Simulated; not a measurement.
# Run report: LuTlO3, single-point calculation

- system: LuTlO3 (Pm-3m, 5 atoms in the cell)
- method: DFT, PBE, plane waves, PAW, no spin polarisation

The structure was made by a generator, so it may or may not be a known phase. Figures and captions count atoms from 1; the log counts them from 0 in places.

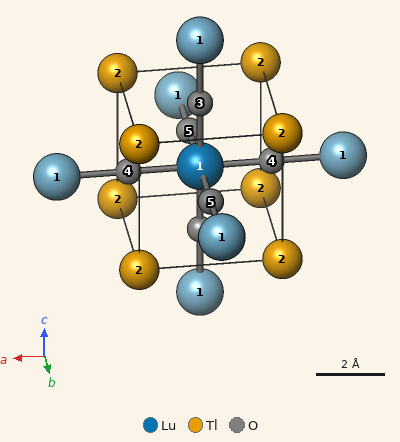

The structure as given in the input (ball-and-stick view of the cell of the calculation, seen at an oblique angle; neighbours outside the cell are drawn fainter; atoms are numbered from 1 in the order of the input).

**The input**
```yaml
crystal:
  lattice:
    - [4.2922005654, 0.0, 0.0]
    - [0.0, 4.2922005654, 0.0]
    - [0.0, 0.0, 4.2922005654]
  atoms:
    - { symbol: Lu, position: [0.5, 0.5, 0.5] }
    - { symbol: Tl, position: [0.0, 0.0, 0.0] }
    - { symbol: O, position: [0.5, 0.5, 0.0] }
    - { symbol: O, position: [0.0, 0.5, 0.5] }
    - { symbol: O, position: [0.5, 0.0, 0.5] }
basis:
  ecutwfc: "25.7 Ry"
kpoints:
  mp_grid: { grid: [10, 10, 10] }
hamiltonian:
  xc: pbe
scf:
  occupations: { method: tetrahedron_uncorrected }
output:
  forces: true
  eigenvalues: true
  stress: true
accuracy: medium
```

Machine: 1 thread of Arm Neoverse V1, 24 GiB of memory available, shared host.

Launched with:
```bash
dft run input.yaml --threads 1 --pin off --max-ram 2048MiB --backend cpu --events-out ev --progress --plain --runs-dir out
```

**Log**
```
Warning: basis.ecutwfc = 349.6663132609458 eV is below the records' recommended 420 eV, and the density's cutoff is lower with it unless basis.ecutrho_ratio is high enough to keep the records' density cutoff: compare with a run at a higher cutoff
Engine: dft, aarch64-unknown-linux-gnu
Pseudopotentials: kind: paw
Pseudopotential: Lu, paw, valence charge 25, recommended cutoff 420 eV (normal), Lu.paw
Pseudopotential: Tl, paw, valence charge 13, recommended cutoff 420 eV (normal), Tl.paw
Pseudopotential: O, paw, valence charge 6, recommended cutoff 420 eV (normal), O.paw
Functional definition: PBE
  parameter kappa = 0.804
  parameter beta = 0.06672455060314922
  exchange = pbe_x(kappa = kappa, mu = beta*pi^2/3)
  correlation = pbe_c(beta = beta)
Crystal: 5 atoms, lattice volume = 79.075 Å³
Basis set: ecut = 349.6663132609458 eV, 1189 PW (Γ), exchange–correlation on 54×54×54 points (8 copies of the dense FFT grid, shifted against one another)
Bands: 34, of which v1, the nominal top of the filled ones, is band 28 counted from 1 (27 counted from 0)
Symmetry: 48 space group operations
Space group: Pm-3m (ITA 221), of the structure as read, at distance tolerance 4.3e-5 Å
k-points: 56 of 1000
Non-local potential: Lu, projectors of the file, l = 0: 3, l = 1: 2, l = 2: 2, l = 3: 3
Non-local potential: Tl, projectors of the file, l = 0: 2, l = 1: 2, l = 2: 2, l = 3: 1
Non-local potential: O, projectors of the file, l = 0: 2, l = 1: 2, l = 2: 1
PAW form: soft (Blöchl's): semilocal exchange-correlation on the pseudo side does not see the compensation charge
PAW one-centre angular grid: Lu, 590 points (default); XC on 64 Gauss nodes
PAW one-centre angular grid: Tl, 590 points (default); XC on 64 Gauss nodes
PAW one-centre angular grid: O, 110 points (default); XC on 64 Gauss nodes
Initial density: superposition of atomic densities (neutral atoms: chi_scale 0, normalization atom), corrected by the library's trained network
Initial wavefunctions: pseudopotential atomic-orbital guess
Functional: x = pbe(κ = 0.804, μ = 0.2195149727645171), c = pbe(β = 0.06672455060314922)
SCF iter   1: F=—  HF=-27878.883665 eV  |F-HF|=—  |Δ(HF+E_count)|=         —  Δρ=3.18e-2  dr2=6.32e-1  ethr=1.77e-3  ⟨swp⟩=6.1  Hψ=8266  notcnv=0
preconditioner: auto → Kerker (q_TF=auto, 2.576 Å⁻¹)  [metal: no gap  n_scr=26 (ndim 8)  ℏωp=30.7 eV  f_vac=0.014]
SCF iter   2: F=—  HF=-27879.119054 eV  |F-HF|=—  |Δ(HF+E_count)|=   2.35e-1  Δρ=3.18e-2  dr2=6.05e-1  ethr=1.13e-3  ⟨swp⟩=2.5  Hψ=4192  notcnv=0  defer=60
SCF iter   3: F=—  HF=-27878.863667 eV  |F-HF|=—  |Δ(HF+E_count)|=   2.55e-1  Δρ=1.57e-2  dr2=1.56e-1  ethr=1.08e-3  ⟨swp⟩=2.0  Hψ=3367  notcnv=0  defer=62
SCF iter   4: F=—  HF=-27878.818497 eV  |F-HF|=—  |Δ(HF+E_count)|=   4.52e-2  Δρ=1.11e-2  dr2=8.05e-2  ethr=2.79e-4  ⟨swp⟩=2.5  Hψ=3733  notcnv=0  defer=66
SCF iter   5: F=—  HF=-27878.807907 eV  |F-HF|=—  |Δ(HF+E_count)|=   1.06e-2  Δρ=7.64e-4  dr2=3.19e-4  ethr=1.44e-4  ⟨swp⟩=2.2  Hψ=2485  notcnv=0  defer=56
SCF iter   6: F=—  HF=-27878.807692 eV  |F-HF|=—  |Δ(HF+E_count)|=   2.15e-4  Δρ=5.35e-4  dr2=2.05e-4  ethr=5.69e-7  ⟨swp⟩=2.5  Hψ=4202  notcnv=0  defer=59
SCF iter   7: F=—  HF=-27878.807692 eV  |F-HF|=—  |Δ(HF+E_count)|=   5.78e-7  Δρ=5.30e-4  dr2=2.41e-4  ethr=3.66e-7  ⟨swp⟩=2.3  Hψ=3124  notcnv=0  defer=59
SCF iter   8: F=—  HF=-27878.807705 eV  |F-HF|=—  |Δ(HF+E_count)|=   1.32e-5  Δρ=6.45e-4  dr2=3.29e-4  ethr=3.66e-7  ⟨swp⟩=1.3  Hψ=1869  notcnv=0  defer=59
SCF iter   9: F=—  HF=-27878.807671 eV  |F-HF|=—  |Δ(HF+E_count)|=   3.40e-5  Δρ=3.17e-4  dr2=7.74e-5  ethr=3.66e-7  ⟨swp⟩=2.0  Hψ=2051  notcnv=0  defer=59
SCF iter  10: F=—  HF=-27878.808774 eV  |F-HF|=—  |Δ(HF+E_count)|=   1.10e-3  Δρ=7.31e-5  dr2=2.70e-6  ethr=1.38e-7  ⟨swp⟩=2.1  Hψ=3644  notcnv=0  defer=59
SCF iter  11: F=—  HF=-27878.808774 eV  |F-HF|=—  |Δ(HF+E_count)|=   2.64e-7  Δρ=3.82e-5  dr2=5.36e-7  ethr=4.83e-9  ⟨swp⟩=2.4  Hψ=3729  notcnv=0  defer=59
SCF iter  12: F=—  HF=-27878.808774 eV  |F-HF|=—  |Δ(HF+E_count)|=   1.25e-8  Δρ=2.37e-5  dr2=2.99e-7  ethr=9.58e-10  ⟨swp⟩=2.0  Hψ=1947  notcnv=0  defer=59
SCF iter  13: F=-27878.808774 eV  HF=-27878.808774 eV  |F-HF|=4.66e-9  |Δ(HF+E_count)|=   5.36e-8  Δρ=4.18e-6  dr2=5.88e-9  ethr=1.79e-10  ⟨swp⟩=6.7  Hψ=9288  notcnv=0
SCF 1 converged in 13 iterations: F = -27878.808774 eV  dr2 = 5.88e-9
  greatest PAW one-centre occupation: 0.998 electrons in one spin orbital (limit 2), on the Lu atom at site 0 (counted from 0), in its partial waves of l = 0
```

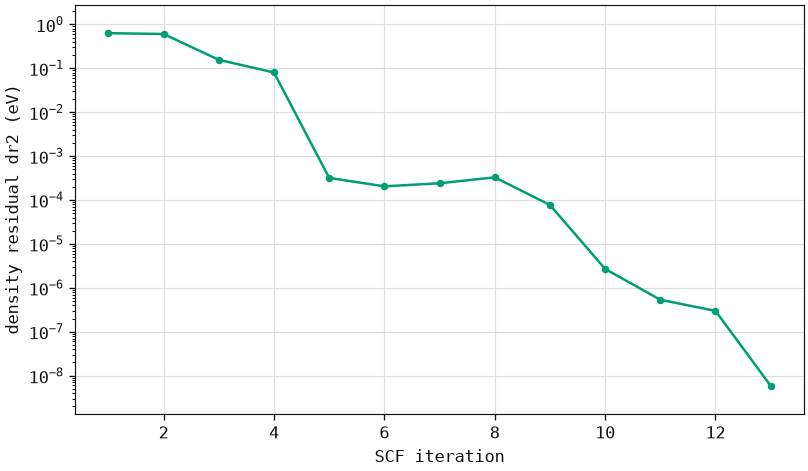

Convergence of the self-consistent field: density residual dr2 against the SCF iteration. The residual falls almost steadily, with no more than small rises.

```
SCF converged after 13 iterations
Free energy (F): -27878.808774 eV
Harris-Foulkes:  -27878.808774 eV  (|F-HF|=4.66e-9)
Internal energy: -27878.808375 eV  (E = F + TS)
E sigma→0 (E₀):  -27878.808774 eV
Entropy (-TS):   -0.000399 eV (-0.080 meV/atom)
Fermi energy:    8.180129 eV
--- Per-component energies (eV) ---
  E_band       = -40.442054
  E_kinetic    = 1281.693758
  E_local      = -9410.639894  (includes V_loc(G=0)·N_el)
  E_nonlocal   = 1025.192315
  E_hartree    = 3882.617573
  E_xc         = -670.838794
  E_vxc        = -683.365692  (∫ρ·V_xc dr)
  E_paw        = -18006.363533  (= ΣΔE_a)
  E_vpaw       = -18.570714  (= ΣTr[D̂ρ^β])
  E_aug_tail   = 0.009463  (compensation charges beyond the density's cutoff)
  E_ewald      = -5980.479264
  E_smearing   = -0.000399  (= −TS)
  E_closure    = -0.000000  (closes the sum)
  Σ components = -27878.808774   (vs F -27878.808774, Δ=0.00e0)
--- Forces (eV/Å), atoms counted from 1 ---
  atom   1  Lu    -0.00000000     0.00000000     0.00000000
  atom   2  Tl    -0.00000000     0.00000000     0.00000000
  atom   3  O     -0.00000000    -0.00000000    -0.00000000
  atom   4  O      0.00000000    -0.00000000    -0.00000000
  atom   5  O      0.00000000    -0.00000000     0.00000000
  max |Σ_I F_I| component: 2.26e-29 eV/Å
--- Stress (GPa, compression-positive) ---
       -0.025113       0.000000       0.000000
        0.000000      -0.025113       0.000000
        0.000000       0.000000      -0.025113
  P = ⅓ Tr σ = -0.0251 GPa (-0.251 kbar)
--- Band table (eV; the first three rows and the last of 56) ---
  k-point 0: bands = ["-44.8040", "-15.6129", "-15.6129", "-15.6129", "-8.2610", "-7.7063", "-7.7063", "-1.4101", "-1.4101", "-1.3800", "-1.3800", "-1.3800", "4.7832", "5.7587", "5.7587", "5.7587", "5.9854", "5.9854", "5.9854", "6.1991", "6.3389", "6.3389", "6.3389", "7.6931", "7.6931", "7.6931", "8.4256", "8.4256", "8.4256", "14.5438", "14.5438", "14.5438", "16.0680", "16.0680"]
  k-point 1: bands = ["-44.8039", "-15.6381", "-15.6124", "-15.6124", "-8.2228", "-7.7042", "-7.6567", "-1.4152", "-1.4043", "-1.3842", "-1.3842", "-1.3797", "4.6103", "5.7603", "5.7603", "5.7771", "5.9844", "5.9912", "5.9912", "6.1990", "6.3572", "6.3572", "6.4735", "7.6499", "7.6499", "7.6884", "8.2442", "8.4018", "8.4018", "14.5479", "14.6307", "14.6307", "15.4341", "16.1116"]
  k-point 2: bands = ["-44.8037", "-15.7023", "-15.6111", "-15.6111", "-8.1455", "-7.6988", "-7.5003", "-1.4286", "-1.3952", "-1.3952", "-1.3888", "-1.3788", "4.2835", "5.7374", "5.7666", "5.7666", "5.9808", "6.0079", "6.0079", "6.1989", "6.4042", "6.4042", "6.6328", "7.5296", "7.5296", "7.6686", "8.0127", "8.3661", "8.3661", "14.3344", "14.5592", "14.7817", "14.7817", "16.3180"]
  k-point 55: bands = ["-44.8016", "-15.8483", "-15.8483", "-15.8483", "-6.9356", "-6.9356", "-6.9356", "-1.3545", "-1.3545", "-1.3545", "-1.3319", "-1.3319", "4.7680", "4.9021", "4.9021", "4.9021", "5.3447", "5.3985", "5.3985", "6.1802", "6.1802", "6.1802", "6.2072", "6.2072", "6.2072", "6.2569", "8.2112", "8.2112", "8.2112", "15.0676", "15.0676", "15.0676", "17.9978", "17.9978"]
```

**Summary**

```csv
quantity,value
outcome,converged
space group (tolerance 0.01 Å),Pm-3m (221)
electrons treated,56
free energy,−27878.8088 eV
Fermi energy,8.180 eV
gap on the k-point mesh,none (metallic)
pressure,−0.03 GPa
largest force (length of the vector),under 0.001 eV/Å
wall time,10 s
peak memory,0.38 GiB
```

Settings chosen away from the usual ones: basis.ecutwfc set to 25.7 Ry (from 420); scf.occupations.width removed; scf.occupations.method set to tetrahedron_uncorrected (from gaussian); accuracy set to medium. These settings are looser than, or depart from, a standard set-up, so the numbers are not reference values for this system. Warnings of the run: the cutoff is below the recommended one. Spin–orbit coupling is left out, which matters for Tl.
